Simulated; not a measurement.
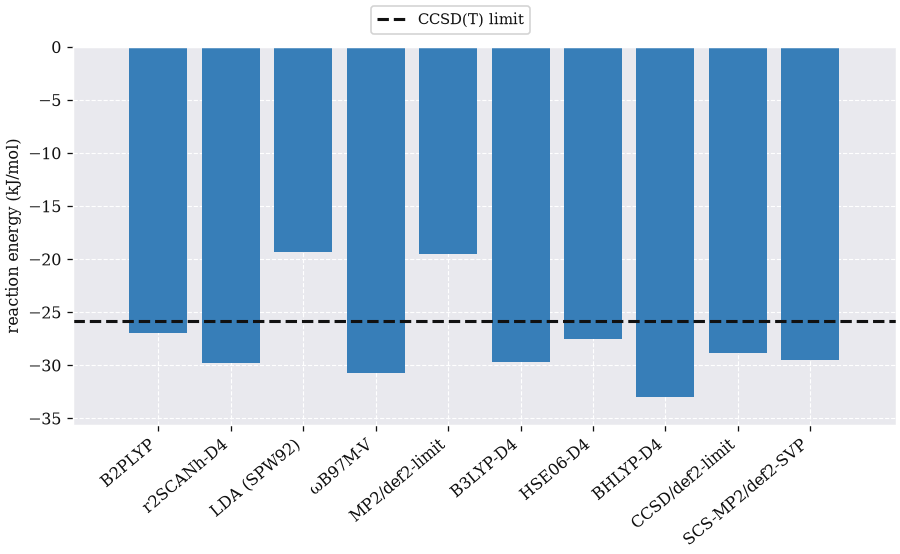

Electronic reaction energy of CdSiH₄O₂ ([OH][Cd][O][SiH3]) + HF (F) → CdSiH₃OF ([F][Cd][O][SiH3]) + H₂O (O) (SMILES in brackets) at several levels (functionals in def2-TZVPP unless a basis is named), isolated molecules at PBE0-D4 triple-zeta geometries, minima by their frequencies, no zero-point or thermal terms. The line is frozen-core CCSD(T) at the basis limit (MP2 extrapolated from triple and quadruple zeta, plus CCSD(T) less MP2 in a smaller set). B2PLYP holds a correlation term that converges slowly with the basis, so part of the distance to the limit is basis error. No dispersion term is added to B2PLYP. The distance of SCS-MP2/def2-SVP to the limit includes basis error. Core potentials past Kr.

Q: What do zero-point energy and temperature add?

A: Zero-point change 3.1 kJ/mol; at 298.15 K and 1 bar the CCSD(T) limit plus thermal terms gives an enthalpy of reaction of −23.9 and a free energy of −21.8 kJ/mol (harmonic PBE0-D4 modes, ideal gas).

Q: Give the values.

A:
```
           level  kJ/mol  less CCSD(T) limit
          B2PLYP   −27.0                −1.1
      r2SCANh-D4   −29.8                −3.9
     LDA (SPW92)   −19.3                 6.6
         ωB97M-V   −30.7                −4.9
  MP2/def2-limit   −19.5                 6.4
        B3LYP-D4   −29.7                −3.8
        HSE06-D4   −27.6                −1.7
        BHLYP-D4   −33.0                −7.2
 CCSD/def2-limit   −28.9                −3.0
SCS-MP2/def2-SVP   −29.5                −3.6
   CCSD(T) limit   −25.9                 0.0
```

Known limits of this run: outer-core shells are correlated without core-valence functions, which makes the correlated values less sure; one conformer of each flexible molecule.
